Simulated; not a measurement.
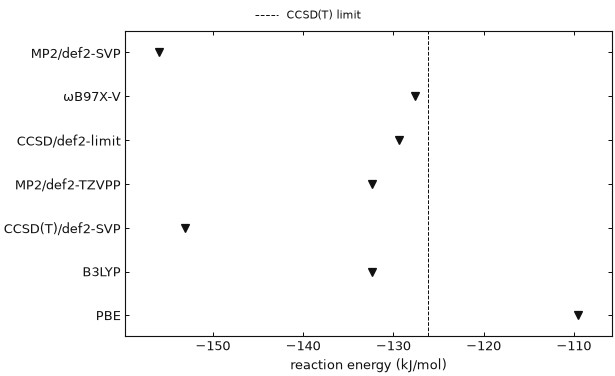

Electronic reaction energy of CH₈B₂Si (BB[SiH2]C) + AlH₃O ([OH][AlH2]) → AlB₂H₅O (BB[O][AlH2]) + CH₆Si (C[SiH3]) (SMILES in brackets) at several levels (functionals in def2-TZVPP unless a basis is named), isolated molecules at PBE0-D4 triple-zeta geometries, minima by their frequencies, no zero-point or thermal terms. The line is frozen-core CCSD(T) at the basis limit (MP2 extrapolated from triple and quadruple zeta, plus CCSD(T) less MP2 in a smaller set). No dispersion term is added to B3LYP and PBE. The distance of MP2/def2-SVP, MP2/def2-TZVPP and CCSD(T)/def2-SVP to the limit includes basis error.

**What range do the values span, the line included?**

From −156.0 kJ/mol (MP2/def2-SVP) to −109.5 kJ/mol (PBE).

**Which level comes closest to the line (CCSD(T) limit), and which misses most?**

Closest ωB97X-V (−127.6 kJ/mol), against −126.2 kJ/mol; farthest MP2/def2-SVP (−156.0 kJ/mol).

Caveats: one conformer of each flexible molecule.
